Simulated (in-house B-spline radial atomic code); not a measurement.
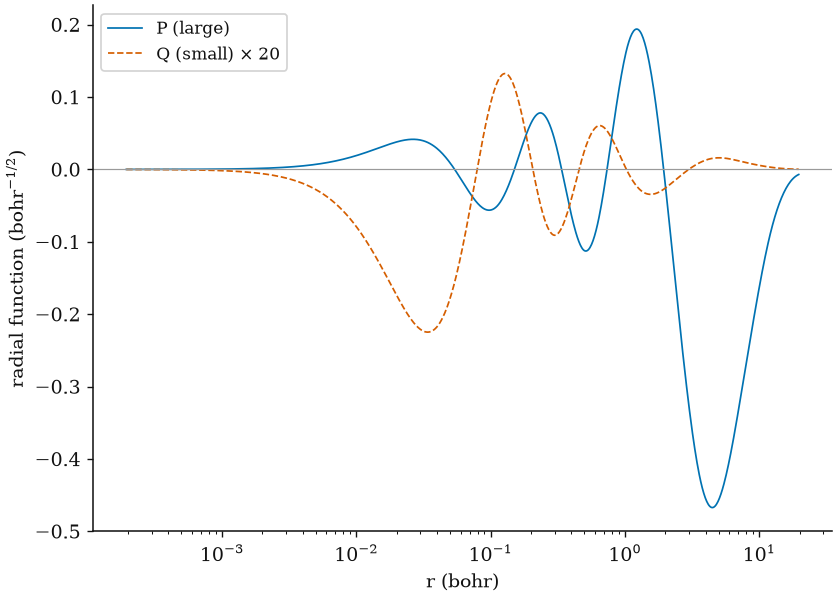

System: a free Lr atom, configuration [Rn] 5f14 7s2 7p1 (open shells shared over both j by 2j + 1). Computed with an in-house B-spline radial code: Dirac-Coulomb RPBE, spherical fractional occupations, Fermi nucleus, basis-set limit.

```
Z = 103
electrons = 103.0
configuration = [Rn] 5f14 7s2 7p1
hamiltonian = dirac
method = rpbe,pbe
spin_polarised = False
nucleus = fermi
rms_radius = 5.946506266393366
mass_number = 266
atomic_mass = 266.119874
speed_of_light = 137.035999084
```

The plot shows the large and small radial components of the 7p3/2 spinor.

Question: What does the plot show?

Answer: The spinor has κ = −2: the large component has l = 1 and 5 radial nodes (r = 0.0541, 0.151, 0.338, 0.737 and 1.94 bohr), the small one has l = 2. The small component carries 0.0017 % of the norm; ⟨r⟩ = 5.62 bohr and the eigenvalue is −1.64 eV.

Cost: the calculation behind this took 5.3 s of wall time on one thread (processor not recorded).
